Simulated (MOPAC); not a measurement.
**CH8BGeN (SMILES BC[NH][GeH3]) at PM3**

What is the vertical ionisation energy of CH8BGeN at PM3? 

Program for the calculation: MOPAC 23.2.5.

6 further runs of the same task are left out: 6 set aside as unsound or not needed.

## 1. Starting point

The species is CH8BGeN (12 atoms), meant as a singlet with charge 0. SMILES: `BC[NH][GeH3]`. Geometry: optimised at PM3. This is one conformer, not always the lowest.

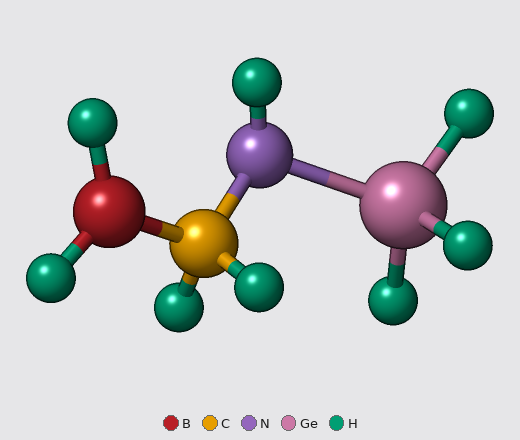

Viewed from a chosen angle; boron red, carbon amber, nitrogen purple, germanium pink, hydrogen teal.

## 2. The harmonic vibrations at PM3

The input, ch8bgen.mop:

```
SINGLET FORCE CHARGE=0 THERMO(298,398,100) PM3 AUX(PRECISION=6) THREADS=1
frequencies of CH8BGeN
BC[NH][GeH3]
B     -1.928942 1     0.508587 1     0.692823 1
C     -0.684799 1     0.346794 1    -0.150027 1
N      0.610734 1     0.369015 1     0.527899 1
Ge     1.832037 1    -0.561099 1    -0.557827 1
H     -2.931884 1     0.736232 1     0.200283 1
H     -1.938966 1     0.393768 1     1.827868 1
H     -0.636152 1     1.094684 1    -0.969419 1
H     -0.920409 1    -0.635575 1    -0.646185 1
H      0.553501 1     0.042350 1     1.465815 1
H      3.162897 1    -0.680819 1     0.143211 1
H      1.372623 1    -1.946413 1    -0.938540 1
H      2.028850 1     0.230884 1    -1.829069 1
```

Command:

```console
$ mopac ch8bgen.mop
```

ch8bgen.out (excerpt; [...] marks lines left out):

```text
MOPAC v23.2.5
PM3 CALCULATION RESULTS
[...]
           Empirical Formula: C H8 N B Ge  =    12 atoms
      MOLECULAR POINT GROUP   :   C1
[...]
 DIPOLE           X         Y         Z       TOTAL
 POINT-CHG.     0.391    -0.166    -0.048     0.428
 HYBRID         0.006    -0.360     1.280     1.330
 SUM            0.397    -0.526     1.233     1.398
          GRADIENT NORM =   0.09226
[...]
          ZERO POINT ENERGY      51.858 KCAL/MOL
[...]
 FREQUENCY            40.96         B  1 -- C  2         +23.6% (999.0%)      0.0%
[...]
 FREQUENCY           103.01         C  2 -- N  3         +14.9% (294.4%)      0.0%
[...]
 FREQUENCY          2674.16         B  1 -- H  5         +55.2% ( 75.9%)     98.3%
[...]
 FREQUENCY          2793.85         C  2 -- H  8         +90.4% ( 97.4%)     99.5%
[...]
 FREQUENCY          2957.63         C  2 -- H  7         +92.4% ( 96.3%)     99.9%
[...]
 FREQUENCY          3431.46         N  3 -- H  9         +98.8% (100.0%)    100.0%
[...]
   TEMP. (K)   PARTITION FUNCTION   H.O.F.    ENTHALPY  HEAT CAPACITY ENTROPY
                                   KCAL/MOL   CAL/MOLE    CAL/K/MOL  CAL/K/MOL
 298.00  VIB.     0.9796D+02                  2879.2342    19.4542    18.7724
         ROT.     0.1018D+06                   888.2803     2.9808    25.8946
         INT.     0.9972D+07                  3767.5145    22.4350    44.6670
         TRA.     0.1231D+28                  1480.4672     4.9680    40.1960
         TOT.                       42.930    5247.9817    27.4030    84.8630
 298.00  VIB.     0.9796D+02                  2879.2342    19.4542    18.7724
         ROT.     0.1018D+06                   888.2803     2.9808    25.8946
[...]
           FORCE CONSTANT IN CARTESIAN COORDINATES (Millidynes/A)
    ATOM   CHEMICAL       X               Y               Z
   NUMBER   SYMBOL  FORCE CONSTANT  FORCE CONSTANT  FORCE CONSTANT
      1       B        6.353117        5.800670        2.100270
      2       C        7.845153        7.805840        6.306215
      3       N        7.539453        8.252347        3.086197
      4      Ge        4.952415        3.316325        3.324221
      5       H        1.462080        2.760246        0.403712
      6       H        1.635919        2.567982        0.415902
      7       H        1.117119        1.677199        3.091164
      8       H        0.502965        1.635596        3.204445
      9       H        2.585905        3.718757        1.464386
     10       H        0.662957        1.703779        0.210742
[...]
 * JOB ENDED NORMALLY *
[...]
```

Run time: 0.43 s. Hardware: 1 thread of AMD EPYC 7R43 (Zen 3), shared host.

## 3. The doublet cation: a single-point energy at PM3

ch8bgen.mop: that of step 2 with these lines changed.

```diff
@@ -1,4 +1,4 @@
-SINGLET FORCE CHARGE=0 THERMO(298,398,100) PM3 AUX(PRECISION=6) THREADS=1
-frequencies of CH8BGeN
-BC[NH][GeH3]
+DISP UHF 1SCF CHARGE=1 PM3 AUX(PRECISION=6) T=10M THREADS=1
+CH8BGeN
+
 B     -1.928942 1     0.508587 1     0.692823 1
```

Command:

```console
$ mopac ch8bgen.mop
```

ch8bgen.out (excerpt; [...] marks lines left out):

```text
MOPAC v23.2.5
PM3 CALCULATION RESULTS
[...]
           Empirical Formula: C H8 N B Ge  =    12 atoms
      MOLECULAR POINT GROUP   :   C1
[...]
     SCF FIELD WAS ACHIEVED
[...]
                              SUM =        239.66371 KCAL/MOL = FINAL HEAT OF FORMATION
          TOTAL ENERGY            =       -577.22687 EV
          ELECTRONIC ENERGY       =      -1975.25914 EV
          CORE-CORE REPULSION     =       1398.03227 EV
          COSMO AREA              =        131.70 SQUARE ANGSTROMS
          COSMO VOLUME            =        121.78 CUBIC ANGSTROMS
          IONIZATION POTENTIAL    =         16.783834 EV
          ALPHA SOMO LUMO (EV)    =        -16.873 -6.260
          BETA  SOMO LUMO (EV)    =        -16.784 -7.943
          NO. OF ALPHA ELECTRONS  =         12
          NO. OF BETA  ELECTRONS  =         11
          MOLECULAR WEIGHT        =        117.4809         POINT GROUP:  C1
[...]
              NET ATOMIC CHARGES AND DIPOLE CONTRIBUTIONS
  ATOM NO.   TYPE          CHARGE      No. of ELECS.   s-Pop       p-Pop
    1          B          -0.137478        3.1375     1.08477     2.05271
    2          C          -0.246207        4.2462     1.15294     3.09326
    3          N           0.328123        4.6719     1.39497     3.27691
    4         Ge           0.509178        3.4908     0.70907     2.78175
    5          H           0.100059        0.8999     0.89994
    6          H           0.083758        0.9162     0.91624
    7          H           0.164571        0.8354     0.83543
    8          H           0.186128        0.8139     0.81387
    9          H           0.106071        0.8939     0.89393
   10          H          -0.030026        1.0300     1.03003
   11          H          -0.032673        1.0327     1.03267
   12          H          -0.031506        1.0315     1.03151
 DIPOLE           X         Y         Z       TOTAL
 POINT-CHG.    -1.311     0.753     0.977     1.800
 HYBRID        -0.279    -0.027     0.286     0.401
 SUM           -1.591     0.726     1.263     2.157
[...]
                    (S**2)  =    0.764976
[...]
 * JOB ENDED NORMALLY *
[...]
```

It took 0.08 s on 1 thread of AMD EPYC 7R43 (Zen 3), shared host.

## 4. Outcome

At PM3:

```
                                          quantity           value
                     run 2, PM3: heat of formation   42.9 kcal/mol
            run 2, PM3: lowest harmonic wavenumber         41 cm⁻¹
           run 2, PM3: highest harmonic wavenumber       3431 cm⁻¹
                     run 2, PM3: zero-point energy    217.0 kJ/mol
                      doublet cation: total energy    -21.21270 Eh
        doublet cation: HOMO energy (over α and β)       -16.78 eV
        doublet cation: LUMO energy (over α and β)        -7.94 eV
                 doublet cation: heat of formation  239.7 kcal/mol
                              doublet cation: ⟨S²⟩           0.765
vertical ionisation energy (to the doublet cation)        8.531 eV
```

What this shows: Removing an electron at fixed nuclei costs 8.53 eV (197 kcal/mol). All 30 modes (run 2, PM3) are real, so the shape is a minimum at this level.
